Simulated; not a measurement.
# Pair distribution of amorphous Si₀.₈₀Ge₀.₂₀

Amorphous Si₀.₈₀Ge₀.₂₀ at 2.93 g/cm³. 132 atoms were held at 3500 K as a melt, then quenched to 500 K at 5 K/ps, with Tersoff's potential (1989), then annealed at 1000 K for 20 ps. After that the atoms were relaxed with PBEsol in the fixed cell. The density was set from the start. g(r) compares the number of pairs at each distance with that of a uniform spread of atoms; distances are smeared by 0.05 Å.

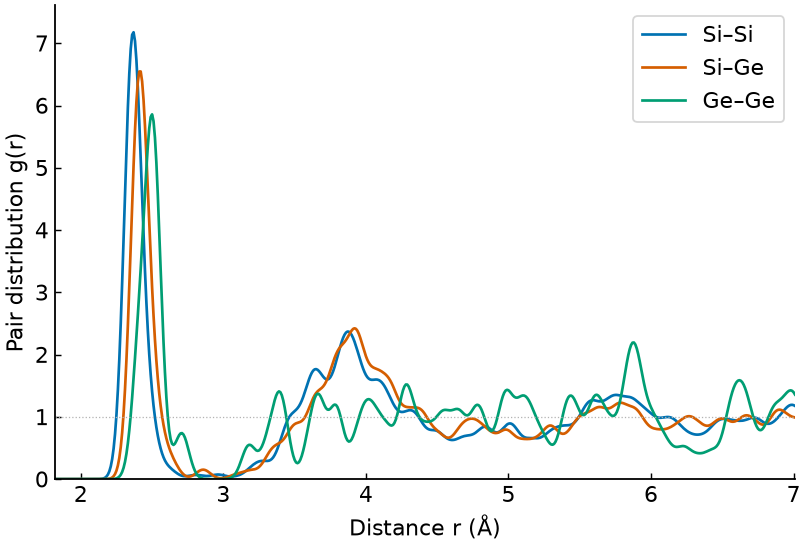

Si–Si bonds average 2.39 Å, Si–Ge bonds 2.44 Å and Ge–Ge bonds 2.51 Å. A Si atom has 3.3 Si and 0.8 Ge neighbours on average. A Ge atom has 3.3 Si and 0.8 Ge neighbours on average. Beyond 7.0 Å, half the width of the box, the cell's own copies would show.

Values given without a source come from calculations.

Measured cost: 8.7 min on 4 threads of Arm Neoverse V1, shared host (relaxation of atoms, PBEsol, Si53Ge13, 132 atoms, k-mesh 1×1×1, cutoff 420 eV).
